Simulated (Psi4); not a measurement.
# AlHSF2 (SMILES [F][Al]([F])[SH]): a chain of runs, part 2 of 2

Psi4 1.11. Earlier steps stand in the parts before.

## 4. The doublet cation: a geometry optimisation at UPBE0-D3(BJ)/6-31G(d) (density fitting, Cartesian functions) (run 3)

File alf2hs.xyz:

```xyz
5
AlF2HS
F      0.961660     0.376731     1.413066
Al     0.340773    -0.485688     0.157934
F      0.781813    -2.055898    -0.027257
S     -1.038869     0.427326    -1.235022
H     -1.006434     1.617703    -0.602607
```

File calc.py:

```python
import psi4

psi4.set_memory(1600000000)
psi4.set_num_threads(1)
psi4.set_output_file('psi4.out', False)

with open('alf2hs.xyz') as f:
    atoms = ''.join(f.readlines()[2:])
m = psi4.geometry('1 2\n' + atoms + 'symmetry c1')

options = {'reference': 'uks'}
psi4.set_options(options)

energy_value = psi4.optimize('pbe0-d3bj2b/6-31G*')
print(f'pbe0-d3bj2b/6-31G* energy: {energy_value:.10f} Eh')
m.save_xyz_file('final.xyz', False)
```

Run with:

```console
python calc.py
```

psi4.out:

```text
Psi4 1.11 release

gradient() will perform analytic gradient computation.

   => Loading Basis Set <=

    Name: 6-31G*
    Role: ORBITAL
    Keyword: BASIS

   => PBE0-D3(BJ): Empirical Dispersion <=

        s6 =       1.000000
        s8 =       1.217700
        a1 =       0.414500
        a2 =       4.859300

         ---------------------------------------------------------
                                   SCF
                              UKS Reference
                        1 Threads,   1525 MiB Core
         ---------------------------------------------------------

  ==> Geometry <==

    Molecular point group: c1
    Full point group: C1

    Geometry (in Angstrom), charge = 1, multiplicity = 2:

       Center              X                  Y                   Z               Mass
    ------------   -----------------  -----------------  -----------------  -----------------
         F            0.879087265825     0.680056600196     1.510087681967    18.998403162730
         AL           0.258200265825    -0.182362399804     0.254955681967    26.981538530000
         F            0.699240265825    -1.752572399804     0.069764681967    18.998403162730
         S           -1.121441734175     0.730651600196    -1.138000318033    31.972071174400
         H           -1.089006734175     1.921028600196    -0.505585318033     1.007825032230

  Running in c1 symmetry.

  Rotational constants: A =      0.21618  B =      0.10226  C =      0.06942 [cm^-1]
  Rotational constants: A =   6480.88881  B =   3065.66098  C =   2081.19253 [MHz]
  Nuclear repulsion =  199.003204414372902

  Charge       = 1
  Multiplicity = 2
  Electrons    = 47
  Nalpha       = 24
  Nbeta        = 23

  ==> Algorithm <==

  SCF Algorithm Type is DF.
  DIIS enabled.
  MOM disabled.
  Fractional occupation disabled.
  Guess Type is SAD.
  Energy threshold   = 1.00e-08
  Density threshold  = 1.00e-08
  Integral threshold = 1.00e-12

  ==> Primary Basis <==

  Basis Set: 6-31G*
    Blend: 6-31G*
    Number of shells: 30
    Number of basis functions: 70
    Number of Cartesian functions: 70
    Spherical Harmonics?: false
    Max angular momentum: 2

  ==> DFT Potential <==

   => LibXC <=

    Version 7.1.2

   => Composite Functional: PBE0-D3BJ2B <=

    PBE0-d3bj2b Hyb-GGA Exchange-Correlation Functional

    Deriv               =              1
    GGA                 =           TRUE
    Meta                =          FALSE

    Exchange Hybrid     =           TRUE
    MP2 Hybrid          =          FALSE

   => Exchange Functionals <=

    0.7500   Perdew, Burke & Ernzerhof

   => Exact (HF) Exchange <=

    0.2500               HF

   => Correlation Functionals <=

    1.0000   Perdew, Burke & Ernzerhof

   => LibXC Density Thresholds  <==

    XC_HYB_GGA_XC_PBEH:  1.00E-15

   => Molecular Quadrature <=

    Radial Scheme          =       TREUTLER
    Pruning Scheme         =           NONE
    Nuclear Scheme         =       TREUTLER

    Blocking Scheme        =         OCTREE
    BS radius alpha        =              1
    Pruning alpha          =              1
    Radial Points          =             75
    Spherical Points       =            302
    Total Points           =         108836
    Total Blocks           =            881
    Max Points             =            256
    Max Functions          =             68
    Weights Tolerance      =       1.00E-15

   => Loading Basis Set <=

    Name: (6-31G* AUX)
    Role: JKFIT
    Keyword: DF_BASIS_SCF

  ==> Integral Setup <==

  DFHelper Memory: AOs need 0.018 GiB; user supplied 0.946 GiB.
  SCF_SUBTYPE=INCORE selected. In-core MEM_DF algorithm will be used.
  Using in-core AOs.

  ==> MemDFJK: Density-Fitted J/K Matrices <==

    J tasked:                   Yes
    K tasked:                   Yes
    wK tasked:                   No
    Memory [MiB]:               968
    Algorithm:                 Core
    Schwarz Cutoff:           1E-12
    Mask sparsity (%):       2.7755
    Fitting Condition:        1E-10

   => Auxiliary Basis Set <=

  Basis Set: (6-31G* AUX)
    Blend: CC-PVDZ-JKFIT
    Number of shells: 129
    Number of basis functions: 447
    Number of Cartesian functions: 447
    Spherical Harmonics?: false
    Max angular momentum: 3

  Cached 100.0% of DFT collocation blocks in 0.172 [GiB].

  Minimum eigenvalue in the overlap matrix is 5.9359167564E-03.
  Reciprocal condition number of the overlap matrix is 1.0822116292E-03.
    Using symmetric orthogonalization.

  ==> Pre-Iterations <==

  SCF Guess: Superposition of Atomic Densities via on-the-fly atomic UHF (no occupation information).

   -------------------------
    Irrep   Nso     Nmo
   -------------------------
     A         70      70
   -------------------------
    Total      70      70
   -------------------------

  ==> Iterations <==

                           Total Energy        Delta E     RMS |[F,P]|

[... 7 lines left out ...]
   @DF-UKS iter   7:  -840.22405822921610   -1.83238e-05   1.85593e-05 DIIS
[... 15 lines left out ...]
   @Spin Contamination Metric:   3.864297013E-03
[... 53 lines left out ...]
    One-Electron Energy =               -1551.7365684641608823
[... 30 lines left out ...]
 Dipole Z            :          0.8265708           -2.2308127           -1.4042420
[... 270 lines left out ...]
   @DF-UKS iter   0:  -840.20773837294291   -8.40208e+02   2.54951e-03
[... 7 lines left out ...]
   @DF-UKS iter   8:  -840.23388916776128   -6.95763e-10   3.00950e-07 DIIS
[... 15 lines left out ...]
   @S   Observed:                5.000000000E-01
[... 17 lines left out ...]
    VV10 Nonlocal Energy =                  0.0000000000000000
[... 124 lines left out ...]
	   Step    Total Energy     Delta E     Max Force     RMS Force      Max Disp      RMS Disp
[... 108 lines left out ...]
   @DF-UKS iter   4:  -840.23793937210314   -4.48405e-06   1.88680e-05 DIIS
[... 15 lines left out ...]
   @Spin Contamination Metric:   4.060837617E-03
[... 17 lines left out ...]
    One-Electron Energy =               -1543.7356907964760921
[... 30 lines left out ...]
 Dipole Z            :          1.2498814           -2.3006549           -1.0507735
[... 202 lines left out ...]
   @DF-UKS iter   0:  -840.22801505226278   -8.40228e+02   9.51916e-04
[... 7 lines left out ...]
   @DF-UKS iter   8:  -840.23888102983562   -9.36780e-11   4.38372e-08 DIIS
[... 15 lines left out ...]
   @S   Observed:                5.000000000E-01
[... 17 lines left out ...]
    VV10 Nonlocal Energy =                  0.0000000000000000
[... 124 lines left out ...]
	   Step    Total Energy     Delta E     Max Force     RMS Force      Max Disp      RMS Disp
[... 114 lines left out ...]
   @DF-UKS iter   4:  -840.23914227802402   -4.08399e-07   3.40922e-06 DIIS
[... 15 lines left out ...]
   @Spin Contamination Metric:   4.092261931E-03
[... 17 lines left out ...]
    One-Electron Energy =               -1542.6491257308862259
[... 30 lines left out ...]
 Dipole Z            :          1.3897383           -2.2546802           -0.8649420
[... 202 lines left out ...]
   @DF-UKS iter   0:  -840.23936697703732   -8.40239e+02   2.82943e-04
[... 7 lines left out ...]
   @DF-UKS iter   8:  -840.23918968891110   -2.15039e-09   7.36300e-08 DIIS
[... 15 lines left out ...]
   @S   Observed:                5.000000000E-01
[... 17 lines left out ...]
    VV10 Nonlocal Energy =                  0.0000000000000000
[... 124 lines left out ...]
	   Step    Total Energy     Delta E     Max Force     RMS Force      Max Disp      RMS Disp
[... 97 lines left out ...]
   @DF-UKS iter   4:  -840.23917021324405   -1.16943e-06   6.01440e-06 DIIS
[... 7 lines left out ...]
  Energy and wave function converged.
[... 25 lines left out ...]
    Nuclear Repulsion Energy =            194.7994821983258760
[... 30 lines left out ...]
 Dipole Y            :         -1.8692772            3.0656005            1.1963234
[... 190 lines left out ...]
                           Total Energy        Delta E     RMS |[F,P]|
[... 8 lines left out ...]
   @DF-UKS iter   7:  -840.23920193088043   -4.57558e-08   4.51233e-07 DIIS
[... 15 lines left out ...]
   @S^2 Observed:                7.540760565E-01
[... 17 lines left out ...]
    DFT Exchange-Correlation Energy =     -49.1571717882528532
[... 119 lines left out ...]
	                                 ==> Convergence Check <==
[... 113 lines left out ...]
   @DF-UKS iter   2:  -840.23920358127339   -1.60186e-08   3.30761e-06 DIIS
[... 15 lines left out ...]
   @Spin Contamination Metric:   4.074530639E-03
[... 17 lines left out ...]
    One-Electron Energy =               -1543.5394736064758945
[... 30 lines left out ...]
 Dipole Z            :          1.4122342           -2.2345522           -0.8223180
[... 191 lines left out ...]
   @DF-UKS iter   0:  -840.23927084899219   -8.40239e+02   3.03714e-05
[... 7 lines left out ...]
   @DF-UKS iter   8:  -840.23920565997093   -6.59384e-12   9.18561e-09 DIIS
[... 22 lines left out ...]
  @DF-UKS Final Energy:  -840.23920565997093
[... 33 lines left out ...]
 Dipole X            :          1.7544298           -2.8065603           -1.0521305
[... 171 lines left out ...]
    Weights Tolerance      =       1.00E-15
[... 38 lines left out ...]
   @DF-UKS iter   6:  -840.23920677859769   -1.43245e-11   2.25528e-08 DIIS
[... 15 lines left out ...]
   @S   Observed:                5.000000000E-01
[... 37 lines left out ...]
    Final Occupation by Irrep:
              A
    DOCC [    23 ]
    SOCC [     1 ]
    NA   [    24 ]
    NB   [    23 ]

  @DF-UKS Final Energy:  -840.23920677861463

   => Energetics <=

    Nuclear Repulsion Energy =            194.8256609482441206
    One-Electron Energy =               -1543.5425045473486989
    Two-Electron Energy =                 557.6376093289057962
    DFT Exchange-Correlation Energy =     -49.1572593393862149
    Empirical Dispersion Energy =          -0.0027131690297242
    VV10 Nonlocal Energy =                  0.0000000000000000
    Total Energy =                       -840.2392067786146299

  UHF NO Occupations:
  HONO-2 :   22  A 1.9996815
  HONO-1 :   23  A 1.9984299
  HONO-0 :   24  A 1.0000000
  LUNO+0 :   25  A 0.0015701
  LUNO+1 :   26  A 0.0003185
  LUNO+2 :   27  A 0.0001401
  LUNO+3 :   28  A 0.0000081

Computation Completed

Properties will be evaluated at   0.000000,   0.000000,   0.000000 [a0]

Properties computed using the SCF density matrix

 Multipole Moments:

 ------------------------------------------------------------------------------------
     Multipole            Electronic (a.u.)      Nuclear  (a.u.)        Total (a.u.)
 ------------------------------------------------------------------------------------

 L = 1.  Multiply by 2.5417464519 to convert [e a0] to [Debye]
 Dipole X            :          1.7558884           -2.8071339           -1.0512455
 Dipole Y            :         -1.8816248            3.0642547            1.1826300
 Dipole Z            :          1.4168984           -2.2373306           -0.8204323
 Magnitude           :                                                    1.7823691

 ------------------------------------------------------------------------------------

	total time  =          4 seconds =       0.07 minutes

         ------------------------------------------------------------
                                   SCF GRAD
         ------------------------------------------------------------

  ==> Geometry <==

    Molecular point group: c1
    Full point group: C1

    Geometry (in Angstrom), charge = 1, multiplicity = 2:

       Center              X                  Y                   Z               Mass
    ------------   -----------------  -----------------  -----------------  -----------------
         F            0.811563337358     0.812343900103     1.485066271491    18.998403162730
         AL           0.374061958642    -0.270203571986     0.366491346615    26.981538530000
         F            0.630240212905    -1.809162847894    -0.050403660807    18.998403162730
         S           -1.136439432435     0.758039203263    -1.144511219539    31.972071174400
         H           -1.141477759586     1.976923489137    -0.548115874487     1.007825032230

  Nuclear repulsion =  194.825660948244121

   => Molecular Quadrature <=

    Radial Scheme          =       TREUTLER
    Pruning Scheme         =           NONE
    Nuclear Scheme         =       TREUTLER

    Blocking Scheme        =         OCTREE
    BS radius alpha        =              1
    Pruning alpha          =              1
    Radial Points          =             75
    Spherical Points       =            302
    Total Points           =         108920
    Total Blocks           =            871
    Max Points             =            255
    Max Functions          =             68
    Weights Tolerance      =       1.00E-15

  -Total Gradient:
     Atom            X                  Y                   Z
    ------   -----------------  -----------------  -----------------
       1       -0.000049907276     0.000261792498     0.000061833297
       2       -0.000007981760     0.000208092439     0.000092280720
       3        0.000070691274     0.000173755287     0.000179355895
       4        0.000006222770     0.000083816301     0.000049767629
       5       -0.000059075548     0.000108502574    -0.000025481311

	total time  =          1 seconds =       0.02 minutes

    			-----------------------------------------

    			 OPTKING 3.0: for geometry optimizations

    			        with contributions from

    			-----------------------------------------

	                            ===> Fragment 1 <==

	 Z (Atomic Numbers)          Masses                          Geom
	       9.000000            18.998403          1.53363244  1.53510749  2.80636853
	      13.000000            26.981539          0.70687466 -0.51061075  0.69256827
	       9.000000            18.998403          1.19098140 -3.41882230 -0.09524911
	      16.000000            31.972071         -2.14755929  1.43248649 -2.16281275
	       1.000000             1.007825         -2.15708034  3.73584397 -1.03578889

	 - Coordinate -           - BOHR/RAD -       - ANG/DEG -
	 R(1,2)           =         3.055592           1.616950
	 R(2,3)           =         3.051673           1.614876
	 R(2,4)           =         4.480694           2.371081
[... 6 lines of this table left out ...]
	 D(3,2,4,5)       =         3.140809         179.955125

	        --- Internal Coordinate Step in ANG or DEG, aJ/ANG or AJ/DEG ---
	-------------------------------------------------------------------------------
	           Coordinate      Previous         Force          Change          New
	           ----------      --------        ------          ------        ------
	               R(1,2)       1.61695        0.00001       -0.00000       1.61695
	               R(2,3)       1.61488       -0.00012       -0.00001       1.61486
	               R(2,4)       2.37108        0.00007        0.00006       2.37114
[... 6 lines of this table left out ...]
	           D(3,2,4,5)     179.95513       -0.00000       -0.00124     179.95389
	-------------------------------------------------------------------------------

	                                 ==> Convergence Check <==

	Measures of convergence in internal coordinates in au.

	Criteria marked as inactive (o), active & met (*), and active & unmet ( ).

	----------------------------------------------------------------------------------------------
	   Step    Total Energy     Delta E     Max Force     RMS Force      Max Disp      RMS Disp
	----------------------------------------------------------------------------------------------
	  Convergence Criteria     1.00e-06 *    3.00e-04 *             o    1.20e-03 *             o
	----------------------------------------------------------------------------------------------
	    11    -840.23920678   -1.12e-06      1.75e-05 *    1.02e-05 o    2.63e-04 *    1.11e-04 o  ~
	----------------------------------------------------------------------------------------------

Next Geometry in Ang
	Fragment 1 (Ang)

	    F   0.8116361021   0.8123668849   1.4851766767
	   Al   0.3741255509  -0.2701534485   0.3665833857
	    F   0.6301025041  -1.8090723374  -0.0505299206
	    S  -1.1364288131   0.7579558283  -1.1445479064
	    H  -1.1414870272   1.9768432454  -0.5481553722

    Final optimized geometry and variables:
    Molecular point group: c1
    Full point group: C1

    Geometry (in Angstrom), charge = 1, multiplicity = 2:

    F            0.811563337358     0.812343900103     1.485066271491
    AL           0.374061958642    -0.270203571986     0.366491346615
    F            0.630240212905    -1.809162847894    -0.050403660807
    S           -1.136439432435     0.758039203263    -1.144511219539
    H           -1.141477759586     1.976923489137    -0.548115874487

[set-up sections that repeat, and orbital energies of the middle runs, are left out above]
```

Standard output:

```text
Optimizer: Optimization complete!
pbe0-d3bj2b/6-31G* energy: -840.2392067786 Eh
```

It took 74 s on 1 thread of Intel Xeon Platinum 8259CL at 2.50GHz (Skylake/Cascade Lake), shared host; peak memory 0.44 GiB.

Step by step:

| step | energy from the first frame kept (eV) | largest force (eV/Å) |
| --- | --- | --- |
| 0 | 0.0000 | 4.1670 |
| 1 | -0.2675 | 1.8806 |
| 2 | -0.3777 | 0.4943 |
| 3 | -0.4033 | 0.1502 |
| 4 | -0.4104 | 0.0749 |
| 5 | -0.4117 | 0.0475 |
| 6 | -0.4112 | 0.0654 |
| 7 | -0.4120 | 0.0200 |
| 8 | -0.4121 | 0.0177 |
| 9 | -0.4121 | 0.0150 |
| 10 | -0.4122 | 0.0141 |

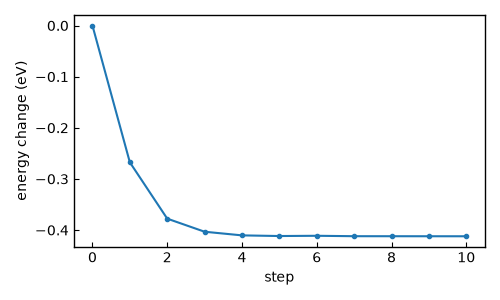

Energy along the run.

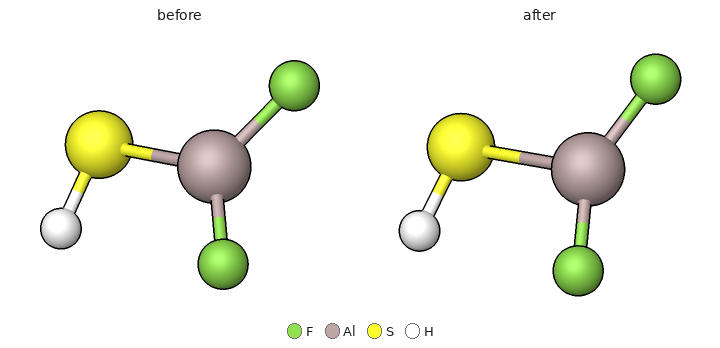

Before and after, at one scale.

After the run. Bond lengths: F1–Al2 1.617 Å, Al2–F3 1.615 Å, Al2–S4 2.371 Å, S4–H5 1.357 Å. Angles: F1–Al2–F3 140.7°, F1–Al2–S4 108.8°, F3–Al2–S4 110.5°, Al2–S4–H5 96.4°.

## 5. The energy at PBE0-D3(BJ)/6-31G(d) (density fitting, Cartesian functions) (run 4)

File job.dat:

```
memory 1600 MB

molecule {
  0 1
  F
  Al 1 r2
  F 2 r3 1 a3
  S 2 r4 3 a4 1 d4
  H 4 r5 2 a5 3 d5

  r2 = 1.616949
  r3 = 1.614876
  a3 = 140.68669
  r4 = 2.371082
  a4 = 110.47614
  d4 = 179.99932
  r5 = 1.356978
  a5 = 96.41993
  d5 = 179.95514
}

set {
  basis 6-31G*
}

energy('pbe0-d3bj2b')
```

Run with:

```console
psi4 -n 1 job.dat job.out
```

job.out, shortened:

```text
[...]
  Running in c1 symmetry.
[...]
  Nuclear repulsion =  194.825664328134678
[...]
  Multiplicity = 1
[...]
  Nalpha       = 24
  Nbeta        = 24
[...]
    Number of basis functions: 70
[...]
   @DF-RKS iter   1:  -840.44541901552134   -6.30545e-01   9.14049e-03 ADIIS/DIIS
[...]
   @DF-RKS iter   9:  -840.60253858631916   -6.27244e-09   2.30226e-07 DIIS
[...]
  @DF-RKS Final Energy:  -840.60253858631916
   => Energetics <=
    Nuclear Repulsion Energy =            194.8256643281346783
    One-Electron Energy =               -1555.3763313264171302
    Two-Electron Energy =                 569.3389704040730521
    DFT Exchange-Correlation Energy =     -49.3881288231910673
    Empirical Dispersion Energy =          -0.0027131689187327
    VV10 Nonlocal Energy =                  0.0000000000000000
    Total Energy =                       -840.6025385863191559
[...]
```

Wall time 7.5 s (1 thread of Intel Xeon Platinum 8259CL at 2.50GHz (Skylake/Cascade Lake), shared host); peak memory 0.41 GiB.

## 6. What came out

What follows sums up all 2 parts.

| quantity | value |
| --- | --- |
| run 1, PBE0-D3(BJ)/6-31G*: total energy at the end | -840.62047 Eh |
| run 1, PBE0-D3(BJ)/6-31G*: dipole moment | 1.23 D |
| run 1, PBE0-D3(BJ)/6-31G*: HOMO energy | -8.23 eV |
| run 1, PBE0-D3(BJ)/6-31G*: LUMO energy | -1.03 eV |
| run 1, PBE0-D3(BJ)/6-31G*: HOMO–LUMO gap | 7.20 eV |
| run 1, PBE0-D3(BJ)/6-31G*: dispersion energy | -7.18 kJ/mol |
| doublet cation, run 2: total energy | -840.22406 Eh |
| doublet cation, run 2: HOMO energy (highest over α and β) | -16.36 eV |
| doublet cation, run 2: LUMO energy (lowest over α and β) | -13.27 eV |
| doublet cation, run 2: dispersion energy | -7.18 kJ/mol |
| doublet cation, run 2: ⟨S²⟩ | 0.754 |
| doublet cation, run 3: total energy at the end | -840.23921 Eh |
| doublet cation, run 3: HOMO energy (highest over α and β) | -16.25 eV |
| doublet cation, run 3: LUMO energy (lowest over α and β) | -12.31 eV |
| doublet cation, run 3: dispersion energy | -7.12 kJ/mol |
| doublet cation, run 3: ⟨S²⟩ | 0.754 |
| run 4, PBE0-D3(BJ)/6-31G*: total energy | -840.60254 Eh |
| run 4, PBE0-D3(BJ)/6-31G*: dipole moment | 1.96 D |
| run 4, PBE0-D3(BJ)/6-31G*: HOMO energy | -7.40 eV |
| run 4, PBE0-D3(BJ)/6-31G*: LUMO energy | -1.66 eV |
| run 4, PBE0-D3(BJ)/6-31G*: HOMO–LUMO gap | 5.74 eV |
| run 4, PBE0-D3(BJ)/6-31G*: dispersion energy | -7.12 kJ/mol |
| adiabatic ionisation energy (to the doublet cation, no zero-point term) | 10.375 eV |

What this shows: The adiabatic ionisation energy (to the doublet cation, no zero-point term) is 10.37 eV (1001 kJ/mol). The optimisation (run 1, PBE0-D3(BJ)/6-31G*) took 8 steps and changed the energy by -0.253 eV. The optimisation (doublet cation, run 3) took 11 steps and changed the energy by -0.412 eV.
